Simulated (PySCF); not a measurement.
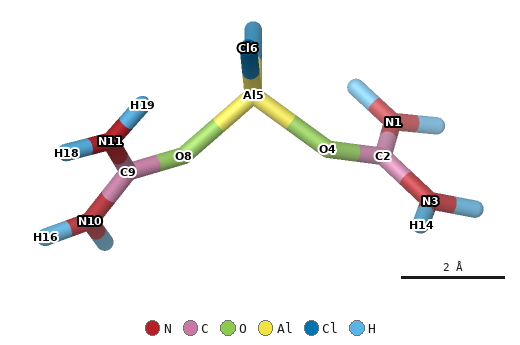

**Figure 1.** The input geometry (stick view, seen at a tilt; atoms are numbered from 1 in the order of the input). Sticks mark near contacts.

## NMR shielding calculation of C2H8AlCl2N4O2 (charge +1)

- system: C2H8AlCl2N4O2, charge +1
- method: GIAO KT2/pcSseg-1 NMR shielding, non-relativistic, gas phase (PySCF 2.14.0)

The geometry comes from this level: PBE0-D3(BJ)/def2-SVP. Figures and captions count atoms from 1; the log counts them from 0 in places.

**Input**
```
{"job": {"kind": "nmr", "xc": "KT2", "basis": "pcSseg-1", "pop": false}, "charge": 1, "multiplicity": 1}
N      3.109802    -0.404500    -0.962213
C      2.536130    -1.096815     0.014516
N      3.197201    -2.060285     0.651709
O      1.331618    -0.873627     0.368962
Al     0.010073     0.322183     0.117554
Cl    -0.561733     1.172622     1.970930
Cl     0.619185     1.636059    -1.426630
O     -1.352586    -0.708557    -0.453322
C     -2.581603    -0.933759    -0.198610
N     -3.227778    -1.788542    -0.988322
N     -3.196974    -0.341582     0.817615
H      4.069728    -0.555349    -1.242953
H      2.573292     0.338909    -1.411038
H      2.729246    -2.541757     1.409315
H      4.156864    -2.299510     0.441701
H     -4.201030    -2.029250    -0.857766
H     -2.724685    -2.196164    -1.766402
H     -4.175934    -0.491230     1.022707
H     -2.655986     0.284035     1.416037
```

The first line tells a small driver script what to run in PySCF; the rest is the geometry in Å.

Run on 8 threads of AMD EPYC (Zen 3), 189 GiB of memory available, shared host.

**The program's output**
```
coarse grid: 18424 points
cycle   1  E = -1629.0507416542  dE =  2.058e+00  |g| = 1.250e+00  |ddm| = 4.025e+00
cycle   2  E = -1628.1156437537  dE =  9.351e-01  |g| = 2.491e+00  |ddm| = 2.618e+00
cycle   3  E = -1629.2794568730  dE = -1.164e+00  |g| = 5.203e-01  |ddm| = 2.093e+00
cycle   4  E = -1629.3388059695  dE = -5.935e-02  |g| = 1.157e-01  |ddm| = 4.997e-01
cycle   5  E = -1629.3411981644  dE = -2.392e-03  |g| = 4.210e-02  |ddm| = 9.144e-02
cycle   6  E = -1629.3415843961  dE = -3.862e-04  |g| = 1.014e-02  |ddm| = 3.681e-02
cycle   7  E = -1629.3416040198  dE = -1.962e-05  |g| = 3.953e-03  |ddm| = 9.804e-03
cycle   8  E = -1629.3416074280  dE = -3.408e-06  |g| = 1.436e-03  |ddm| = 4.175e-03
final grid: 167160 points
cycle   9  E = -1629.4063378857  dE = -4.512e-04  |g| = 2.545e-02  |ddm| = 5.685e-02
cycle  10  E = -1629.4062519041  dE =  8.598e-05  |g| = 2.810e-02  |ddm| = 4.012e-02
cycle  11  E = -1629.4064101307  dE = -1.582e-04  |g| = 7.992e-03  |ddm| = 2.984e-02
cycle  12  E = -1629.4064223313  dE = -1.220e-05  |g| = 3.263e-03  |ddm| = 7.983e-03
cycle  13  E = -1629.4064245594  dE = -2.228e-06  |g| = 2.945e-04  |ddm| = 2.312e-03
cycle  14  E = -1629.4064245729  dE = -1.347e-08  |g| = 1.307e-04  |ddm| = 3.404e-04
cycle  15  E = -1629.4064245761  dE = -3.236e-09  |g| = 4.185e-05  |ddm| = 1.076e-04
cycle  16  E = -1629.4064245765  dE = -3.743e-10  |g| = 1.253e-05  |ddm| = 4.494e-05
```

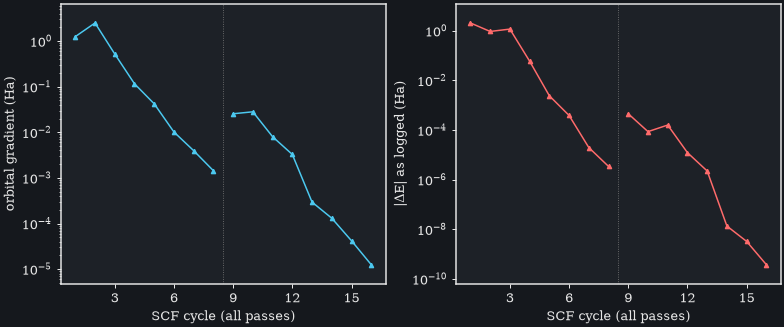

**Figure 2.** Convergence of the self-consistent field: orbital gradient and size of the energy change against the SCF cycle. The dotted line marks the change from a coarse to the final integration grid. The first 8 cycles use a coarse grid, the final grid takes over at cycle 9, and the field converges after 16 cycles in all.

```
converged SCF energy = -1629.4064245765

GIAO shielding tensors (ppm)
atom      isotropic    diamagn.    paramagn.     s11        s22        s33       span
  0 N      164.034     321.434    -157.401    102.181    176.897    213.022    110.841
  1 C       31.887     246.366    -214.479     -7.922      8.447     95.137    103.059
  2 N      167.287     318.196    -150.909    106.952    163.708    231.202    124.250
  3 O      158.461     405.825    -247.364     86.781    122.890    265.711    178.930
  4 Al     490.168     802.178    -312.010    447.854    475.233    547.416     99.562
  5 Cl     929.430    1153.719    -224.289    847.548    903.351   1037.392    189.843
  6 Cl     929.883    1153.843    -223.960    847.168    902.875   1039.606    192.438
  7 O      157.704     406.059    -248.355     86.900    122.746    263.467    176.566
  8 C       31.922     246.323    -214.401     -7.825      8.293     95.298    103.122
  9 N      167.569     318.397    -150.828    107.483    163.798    231.425    123.942
 10 N      163.940     321.115    -157.175    102.421    176.776    212.623    110.202
 11 H       26.578      26.656      -0.078     20.860     24.327     34.547     13.687
 12 H       24.021      33.388      -9.367     13.033     23.699     35.332     22.298
 13 H       26.555      30.630      -4.075     20.749     24.798     34.117     13.368
 14 H       26.697      25.375       1.322     21.034     24.116     34.941     13.907
 15 H       26.704      25.435       1.269     21.028     24.124     34.960     13.932
 16 H       26.584      30.936      -4.352     20.771     24.817     34.163     13.392
 17 H       26.580      26.480       0.100     20.852     24.319     34.569     13.717
 18 H       24.010      33.148      -9.138     12.973     23.670     35.386     22.413
```

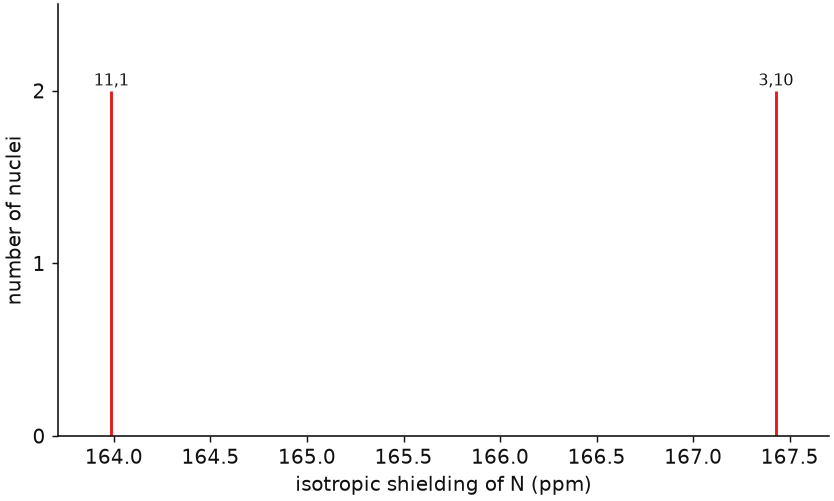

**Figure 3.** Isotropic shieldings of the nitrogen nuclei in this fixed geometry, labelled by atom number; shielding grows to the right, so chemical shift grows to the left. The least shielded is N11 (163.9 ppm), the most shielded N10 (167.6 ppm).

**Results in brief**

- outcome: converged
- total energy: −1629.406425 hartree
- HOMO: −10.71 eV
- LUMO: −4.52 eV
- isotropic shielding, N: 163.9 to 167.6 ppm
- isotropic shielding, C: 31.9 ppm
- isotropic shielding, O: 157.7 to 158.5 ppm
- isotropic shielding, Al: 490.2 ppm
- isotropic shielding, Cl: 929.4 to 929.9 ppm
- wall time: 82 s (CPU time 6.3 min)
- peak memory: 3.4 GiB
